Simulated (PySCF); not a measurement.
# CH6O3Si: NMR shifts at several levels of theory, part 2 of 2

PySCF 2.14.0. Atoms count from 0. Earlier steps stand in the parts before.

## Step 8: NMR shieldings: PBE0/cc-pVTZ

Job settings and geometry (Å):

```
{"job": {"kind": "nmr", "xc": "PBE0", "basis": "cc-pVTZ", "pop": true}, "charge": 0, "multiplicity": 1}
C      1.772227    -0.007076     0.126481
O      0.596812     0.733618    -0.061220
Si    -0.866545     0.142960    -0.529322
O     -1.028259    -1.292000     0.287251
O     -2.015190     1.260192    -0.149328
H      1.565347    -1.016140     0.521346
H      2.415991     0.521539     0.846552
H      2.334774    -0.109688    -0.818454
H     -0.999036    -0.064990    -1.991036
H     -1.784106    -1.840355     0.060346
H     -1.953702     1.646353     0.730027
```

Level: GIAO PBE0/cc-pVTZ NMR shielding, non-relativistic, gas phase.

What it wrote:

```text
coarse grid: 9688 points
cycle   1  E = -556.5174657157  dE =  5.824e-01  |g| = 1.117e+00  |ddm| = 6.189e+00
cycle   2  E = -556.2442139672  dE =  2.733e-01  |g| = 1.669e+00  |ddm| = 2.974e+00
cycle   3  E = -556.7300366692  dE = -4.858e-01  |g| = 6.897e-02  |ddm| = 1.811e+00
cycle   4  E = -556.7306693470  dE = -6.327e-04  |g| = 4.093e-02  |ddm| = 1.202e-01
cycle   5  E = -556.7309281194  dE = -2.588e-04  |g| = 1.327e-02  |ddm| = 5.347e-02
cycle   6  E = -556.7309568897  dE = -2.877e-05  |g| = 1.892e-03  |ddm| = 1.558e-02
cycle   7  E = -556.7309576148  dE = -7.251e-07  |g| = 5.469e-04  |ddm| = 3.748e-03
final grid: 88992 points
cycle   8  E = -556.7206413012  dE = -5.379e-05  |g| = 1.002e-02  |ddm| = 7.761e-02
cycle   9  E = -556.7206262279  dE =  1.507e-05  |g| = 1.373e-02  |ddm| = 2.721e-02
cycle  10  E = -556.7206581681  dE = -3.194e-05  |g| = 9.837e-04  |ddm| = 1.548e-02
cycle  11  E = -556.7206583454  dE = -1.772e-07  |g| = 2.843e-04  |ddm| = 1.650e-03
cycle  12  E = -556.7206583609  dE = -1.552e-08  |g| = 9.563e-05  |ddm| = 4.312e-04
cycle  13  E = -556.7206583623  dE = -1.391e-09  |g| = 2.526e-05  |ddm| = 1.254e-04
cycle  14  E = -556.7206583624  dE = -1.121e-10  |g| = 2.896e-06  |ddm| = 3.067e-05
converged SCF energy = -556.7206583624

GIAO shielding tensors (ppm)
atom      isotropic    diamagn.    paramagn.     s11        s22        s33       span
  0 C      136.459     239.675    -103.216    109.576    112.548    187.253     77.677
  1 O      301.691     385.637     -83.946    249.589    308.176    347.307     97.718
  2 Si     400.796     886.778    -485.982    380.896    398.633    422.861     41.964
  3 O      268.857     378.055    -109.198    231.960    262.088    312.522     80.562
  4 O      272.281     377.631    -105.350    233.527    262.780    320.536     87.009
  5 H       27.356      29.798      -2.442     22.699     26.536     32.833     10.134
  6 H       27.800      28.922      -1.122     23.802     25.582     34.017     10.215
  7 H       27.767      29.148      -1.381     23.788     25.308     34.205     10.417
  8 H       26.505      29.863      -3.358     23.343     23.813     32.358      9.016
  9 H       29.719      30.124      -0.405     22.848     23.990     42.318     19.470
 10 H       29.712      31.629      -1.917     22.488     24.734     41.913     19.425
```

It took 18 s on 1 thread of Intel Xeon 6975P-C, shared host; peak memory 0.91 GiB.

In short: δ C0 50.8, O3 64.3, O1 33.1, Si2 -40.8, H8 4.79, H5 3.65 ppm (means over like atoms).

## Step 9: Nuclear shieldings: PBE0/aug-cc-pVDZ

Same as in step 8 but for these lines:

```diff
@@ -1,2 +1,2 @@
-{"job": {"kind": "nmr", "xc": "PBE0", "basis": "cc-pVTZ", "pop": true}, "charge": 0, "multiplicity": 1}
+{"job": {"kind": "nmr", "xc": "PBE0", "basis": "aug-cc-pVDZ", "pop": true}, "charge": 0, "multiplicity": 1}
 C      1.772227    -0.007076     0.126481
```

Level: GIAO PBE0/aug-cc-pVDZ NMR shielding, non-relativistic, gas phase.

What it wrote:

```text
coarse grid: 9688 points
cycle   1  E = -556.4175260445  dE =  6.222e-01  |g| = 1.040e+00  |ddm| = 6.968e+00
cycle   2  E = -556.1355936741  dE =  2.819e-01  |g| = 1.593e+00  |ddm| = 3.284e+00
cycle   3  E = -556.6184619374  dE = -4.829e-01  |g| = 6.360e-02  |ddm| = 1.967e+00
cycle   4  E = -556.6190704599  dE = -6.085e-04  |g| = 3.712e-02  |ddm| = 1.642e-01
cycle   5  E = -556.6193078695  dE = -2.374e-04  |g| = 1.172e-02  |ddm| = 5.798e-02
cycle   6  E = -556.6193328199  dE = -2.495e-05  |g| = 1.674e-03  |ddm| = 1.642e-02
cycle   7  E = -556.6193334360  dE = -6.161e-07  |g| = 4.946e-04  |ddm| = 3.516e-03
final grid: 88992 points
cycle   8  E = -556.6237662285  dE = -1.721e-05  |g| = 8.108e-03  |ddm| = 6.226e-02
cycle   9  E = -556.6237560407  dE =  1.019e-05  |g| = 1.103e-02  |ddm| = 2.680e-02
cycle  10  E = -556.6237792788  dE = -2.324e-05  |g| = 9.014e-04  |ddm| = 1.452e-02
cycle  11  E = -556.6237794611  dE = -1.823e-07  |g| = 1.292e-04  |ddm| = 1.535e-03
cycle  12  E = -556.6237794635  dE = -2.467e-09  |g| = 7.899e-05  |ddm| = 2.959e-04
cycle  13  E = -556.6237794647  dE = -1.112e-09  |g| = 1.953e-05  |ddm| = 1.233e-04
cycle  14  E = -556.6237794647  dE = -7.549e-11  |g| = 2.940e-06  |ddm| = 3.663e-05
converged SCF energy = -556.6237794647

GIAO shielding tensors (ppm)
atom      isotropic    diamagn.    paramagn.     s11        s22        s33       span
  0 C      146.099     204.674     -58.575    119.386    122.320    196.593     77.207
  1 O      307.581     377.833     -70.252    264.003    311.360    347.380     83.377
  2 Si     450.727     873.032    -422.305    429.689    448.659    473.834     44.145
  3 O      274.310     385.656    -111.346    242.100    266.659    314.169     72.069
  4 O      279.327     385.641    -106.314    245.837    267.534    324.609     78.772
  5 H       27.352      27.285       0.067     22.595     26.496     32.965     10.371
  6 H       27.776      29.749      -1.972     23.692     25.618     34.019     10.327
  7 H       27.775      27.808      -0.032     23.705     25.323     34.298     10.593
  8 H       26.360      23.053       3.307     23.031     23.469     32.580      9.550
  9 H       30.164      34.437      -4.274     23.362     24.643     42.486     19.125
 10 H       30.164      32.708      -2.543     22.965     25.374     42.155     19.190
```

Wall time 11 s (1 thread of Intel Xeon 6975P-C, shared host); peak memory 0.87 GiB.

In short: δ C0 49.0, O3 59.1, O1 28.3, Si2 -34.0, H8 5.03, H5 3.76 ppm (means over like atoms).

## Step 10: NMR shieldings: PBE0/IGLO-III

Same as in step 9 but for these lines:

```diff
@@ -1,2 +1,2 @@
-{"job": {"kind": "nmr", "xc": "PBE0", "basis": "aug-cc-pVDZ", "pop": true}, "charge": 0, "multiplicity": 1}
+{"job": {"kind": "nmr", "xc": "PBE0", "basis": "IGLO-III", "pop": true}, "charge": 0, "multiplicity": 1}
 C      1.772227    -0.007076     0.126481
```

Level: GIAO PBE0/IGLO-III NMR shielding, non-relativistic, gas phase.

What it wrote:

```text
coarse grid: 9688 points
cycle   1  E = -556.5184468160  dE =  5.650e-01  |g| = 1.126e+00  |ddm| = 2.217e+00
cycle   2  E = -556.2165801041  dE =  3.019e-01  |g| = 1.719e+00  |ddm| = 1.357e+00
cycle   3  E = -556.7325232279  dE = -5.159e-01  |g| = 7.384e-02  |ddm| = 9.272e-01
cycle   4  E = -556.7332340722  dE = -7.108e-04  |g| = 4.107e-02  |ddm| = 4.990e-02
cycle   5  E = -556.7334841662  dE = -2.501e-04  |g| = 1.501e-02  |ddm| = 2.097e-02
cycle   6  E = -556.7335202043  dE = -3.604e-05  |g| = 1.822e-03  |ddm| = 6.502e-03
cycle   7  E = -556.7335208376  dE = -6.333e-07  |g| = 7.041e-04  |ddm| = 1.320e-03
final grid: 88992 points
cycle   8  E = -556.7397559145  dE = -8.371e-05  |g| = 8.977e-03  |ddm| = 3.160e-02
cycle   9  E = -556.7397450424  dE =  1.087e-05  |g| = 1.185e-02  |ddm| = 7.751e-03
cycle  10  E = -556.7397691039  dE = -2.406e-05  |g| = 1.101e-03  |ddm| = 4.685e-03
cycle  11  E = -556.7397692944  dE = -1.905e-07  |g| = 3.963e-04  |ddm| = 7.109e-04
cycle  12  E = -556.7397693270  dE = -3.262e-08  |g| = 9.940e-05  |ddm| = 2.184e-04
cycle  13  E = -556.7397693284  dE = -1.379e-09  |g| = 3.507e-05  |ddm| = 4.997e-05
cycle  14  E = -556.7397693286  dE = -2.029e-10  |g| = 3.782e-06  |ddm| = 1.433e-05
converged SCF energy = -556.7397693286

GIAO shielding tensors (ppm)
atom      isotropic    diamagn.    paramagn.     s11        s22        s33       span
  0 C      131.437     246.977    -115.540    103.451    106.335    184.526     81.074
  1 O      295.761     383.700     -87.940    243.128    301.499    342.654     99.526
  2 Si     400.486     891.789    -491.303    383.661    396.090    421.706     38.046
  3 O      258.761     388.160    -129.398    220.625    250.342    305.318     84.693
  4 O      264.627     383.663    -119.036    223.544    252.296    318.041     94.498
  5 H       27.399      30.065      -2.666     22.722     26.637     32.839     10.116
  6 H       27.866      28.219      -0.353     23.873     25.732     33.993     10.120
  7 H       27.796      28.514      -0.718     23.764     25.407     34.218     10.454
  8 H       26.505      29.062      -2.557     23.402     23.864     32.249      8.847
  9 H       29.911      30.935      -1.024     23.221     24.451     42.061     18.839
 10 H       29.964      31.929      -1.965     22.876     25.231     41.786     18.910
```

It took 18 s on 1 thread of Intel Xeon 6975P-C, shared host; peak memory 1.1 GiB.

Key values: δ C0 52.3, O3 65.5, O1 31.4, Si2 -55.1, H8 4.87, H5 3.69 ppm (means over like atoms).

## Step 11: Nuclear shieldings: PBE0/pcSseg-0

Same as in step 10 but for these lines:

```diff
@@ -1,2 +1,2 @@
-{"job": {"kind": "nmr", "xc": "PBE0", "basis": "IGLO-III", "pop": true}, "charge": 0, "multiplicity": 1}
+{"job": {"kind": "nmr", "xc": "PBE0", "basis": "pcSseg-0", "pop": true}, "charge": 0, "multiplicity": 1}
 C      1.772227    -0.007076     0.126481
```

With the program's defaults for keys left out, this is: GIAO PBE0/pcSseg-0 NMR shielding, non-relativistic, gas phase.

What it wrote:

```text
coarse grid: 9688 points
cycle   1  E = -555.4358726651  dE =  6.069e-01  |g| = 1.013e+00  |ddm| = 3.160e+00
cycle   2  E = -555.2916574046  dE =  1.442e-01  |g| = 1.360e+00  |ddm| = 2.232e+00
cycle   3  E = -555.6203195622  dE = -3.287e-01  |g| = 3.925e-02  |ddm| = 1.373e+00
cycle   4  E = -555.6205151072  dE = -1.955e-04  |g| = 2.887e-02  |ddm| = 6.503e-02
cycle   5  E = -555.6206604818  dE = -1.454e-04  |g| = 5.263e-03  |ddm| = 2.657e-02
cycle   6  E = -555.6206657490  dE = -5.267e-06  |g| = 1.180e-03  |ddm| = 6.190e-03
final grid: 88992 points
cycle   7  E = -555.5933001098  dE = -2.279e-05  |g| = 3.918e-03  |ddm| = 1.294e-02
cycle   8  E = -555.5932980118  dE =  2.098e-06  |g| = 5.316e-03  |ddm| = 7.218e-03
cycle   9  E = -555.5933029934  dE = -4.982e-06  |g| = 3.871e-04  |ddm| = 4.294e-03
cycle  10  E = -555.5933030239  dE = -3.052e-08  |g| = 1.383e-04  |ddm| = 5.385e-04
cycle  11  E = -555.5933030278  dE = -3.849e-09  |g| = 3.935e-05  |ddm| = 1.468e-04
cycle  12  E = -555.5933030280  dE = -2.781e-10  |g| = 1.055e-05  |ddm| = 4.527e-05
converged SCF energy = -555.5933030280

GIAO shielding tensors (ppm)
atom      isotropic    diamagn.    paramagn.     s11        s22        s33       span
  0 C      139.385     243.977    -104.592    112.319    115.714    190.122     77.803
  1 O      335.653     405.600     -69.948    278.752    347.570    380.636    101.884
  2 Si     393.443     875.458    -482.016    362.751    398.564    419.013     56.261
  3 O      295.328     398.004    -102.675    267.250    294.909    323.827     56.577
  4 O      295.029     400.606    -105.577    260.719    304.521    319.847     59.128
  5 H       28.747      28.364       0.382     23.204     28.062     34.974     11.770
  6 H       28.707      27.986       0.721     23.969     26.466     35.686     11.717
  7 H       29.052      28.164       0.888     24.561     26.469     36.127     11.566
  8 H       27.373      29.164      -1.791     23.144     23.696     35.280     12.135
  9 H       31.750      30.691       1.058     24.930     26.015     44.303     19.373
 10 H       31.354      31.167       0.187     24.175     26.226     43.660     19.485
```

It took 2.9 s on 1 thread of Intel Xeon 6975P-C, shared host; peak memory 0.54 GiB.

In short: δ C0 54.1, O3 42.7, O1 2.2, Si2 -44.9, H8 5.46, H5 4.00 ppm (means over like atoms).

## Step 12: Side by side: NMR shifts

Shifts (ppm), means over like atoms, with basis size and wall time:

```tsv
run	C0	H8	H5	H9	O3	O1	Si2	functions	time
PBE0/6-31G*	49.2	4.85	3.62	1.59	50.0	14.6	-33.8	86	4.4 s
PBE0/6-311+G(2d,p)	50.6	4.96	3.69	1.26	62.6	30.2	-49.6	179	11 s
PBE0/def2-SVP	48.2	4.37	3.47	1.48	59.1	30.9	-57.4	104	5.1 s
PBE0/def2-TZVP	51.2	4.90	3.64	1.38	67.5	35.2	-53.7	197	14 s
PBE0/cc-pVDZ	48.9	4.36	3.57	1.17	59.0	32.6	-46.7	104	5.6 s
PBE0/cc-pVTZ	50.8	4.79	3.65	1.58	64.3	33.1	-40.8	238	18 s
PBE0/aug-cc-pVDZ	49.0	5.03	3.76	1.23	59.1	28.3	-34.0	173	11 s
PBE0/IGLO-III	52.3	4.87	3.69	1.44	65.5	31.4	-55.1	244	18 s
PBE0/pcSseg-0	54.1	5.46	4.00	1.28	42.7	2.2	-44.9	61	2.9 s
```

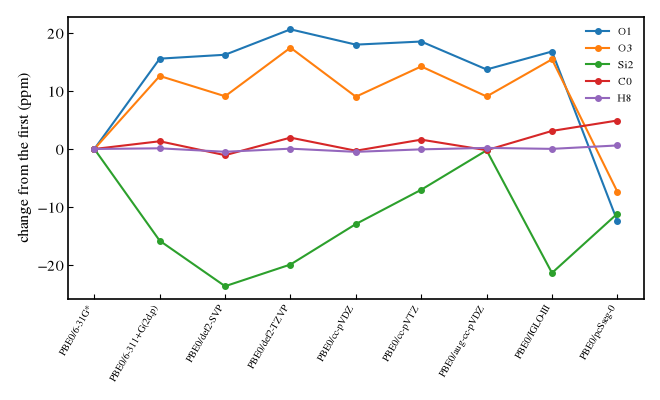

How five of the tabulated atoms move from run to run.

## Step 13: What came out

The summary covers parts 1 to 2.

```
                                                             quantity                 value
                                                          point group                    C1
                                 rotational constants (main isotopes)  6.43, 3.06, 2.30 GHz
                                 ¹³C shifts against TMS (PBE0/6-31G*)              49.2 ppm
 ¹H shifts against TMS (PBE0/6-31G*, means over atoms taken as alike)  4.85, 3.62, 1.59 ppm
¹⁷O shifts against H2O (PBE0/6-31G*, means over atoms taken as alike)        50.0, 14.6 ppm
                                ²⁹Si shifts against TMS (PBE0/6-31G*)             -33.8 ppm
                                             range of the shift of O1       2.2 to 35.2 ppm
```

Single values in the summary come from the first run of each kind that ended normally (PBE0/6-31G*), which need not be the best level. Relaxing lowered the energy by 0.229 eV in 25 steps; the close pair that moved most is Si2–H8, from 1.433 to 1.482 Å. At PBE0/6-31G*: The largest span, 94 ppm, is at O1, where the paramagnetic term is -81 ppm. Across the 9 runs the shift of O1 moves most, between 2.2 (PBE0/pcSseg-0) and 35.2 ppm (PBE0/def2-TZVP).
